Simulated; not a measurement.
## Electronic structure of BFH4NSi (doublet) in real space

```xyz
8

B    -0.0536   -1.7897    2.9135
F    -0.1463   -2.3756    4.1201
N     0.0450   -0.3767    2.8326
Si    0.0595    0.6099    1.3623
H     0.0085    0.1239    3.7296
H    -0.0514   -2.4855    1.9160
H     1.0042    1.7700    1.5737
H     0.5153   -0.2741    0.2317
```

Geometry: PBE-D3(BJ)/def2-SVP.

Computed with isolated molecule in a Gaussian basis; Kohn-Sham density functional theory, functional PBE0.

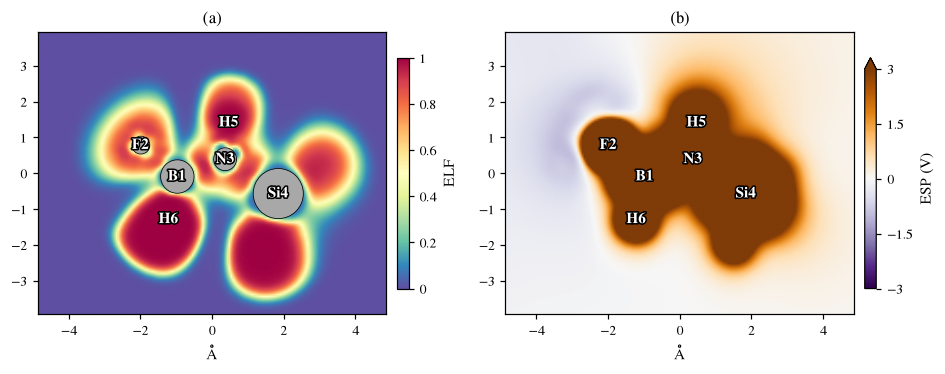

Figure 1. (a) electron localisation function; (b) electrostatic potential on the plane of atoms F2, B1 and H6. Grey discs cover the atomic cores in the ELF map.

What does the map show?

The plane passes through B, F, N, Si and H nuclei.
B–F (1.34 Å): the ELF peaks at about 0.85 between the atoms: a polar covalent bond.
B–N (1.42 Å): the ELF peaks at about 0.95 between the atoms, as expected for a short, strongly polar bond.
Si–N (1.77 Å): the ELF peaks at about 0.90 between the atoms (a polar covalent bond).
N–H (1.03 Å): the ELF climbs to about 1 towards the hydrogen, as it does in any bond to H: an ordinary covalent bond to hydrogen.
B–H (1.22 Å): the ELF climbs to about 1 towards the hydrogen; a covalent bond by its length.
The ELF also peaks beside F2, away from the bonds: non-bonding electrons, paired or unpaired.
In this plane, outside the dense part of the molecule, the potential is most negative (−1.0 V) near F2.

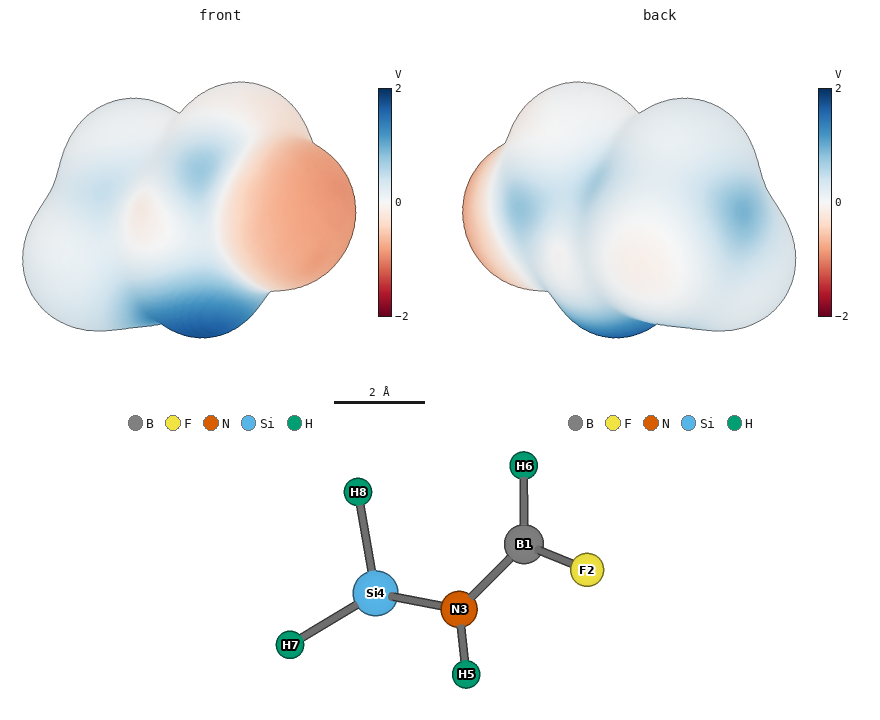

Figure 2. The electrostatic potential painted on the density surface at 0.001 e/bohr³, seen from the front and from behind; red is negative and blue positive. The bare structure is drawn below in the same view.

Which sites attract a positive test charge, and which a negative one?

A positive charge is drawn to the negative regions and a negative charge to the positive ones. The most negative region (about −0.9 V, or −21 kcal/mol for a unit charge) lies over F2, the most positive (about +1.7 V, or +39 kcal/mol for a unit charge) over H5.

How polar is the molecule by this calculation?

Its dipole moment is 1.50 D.

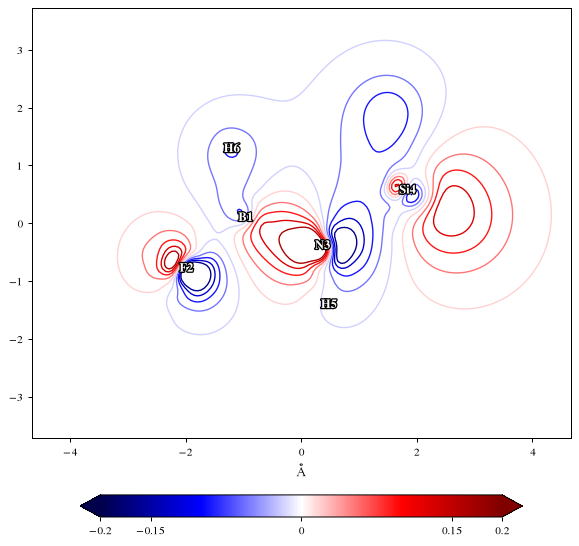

Figure 3. The HOMO−1 (α) on the plane of atoms N3, B1 and H6 (values in Å⁻³ᐟ²; the overall sign is arbitrary).

What is the character of this orbital?

Its weight (Hirshfeld) is mainly on N3 (about 50 %), Si4 (about 20 %), B1 (about 10 %) and F2 (about 5 %). Its energy is −9.50 eV.

The run behind this (8 atoms in its input) took 15 s of wall time on one thread of Arm Neoverse V1. The command was `dft run input.yaml --threads 1 --pin off --max-ram 2610MiB --events-out events.jsonl --progress --plain --runs-dir runs`. The host was shared with other jobs. The program was a development build.
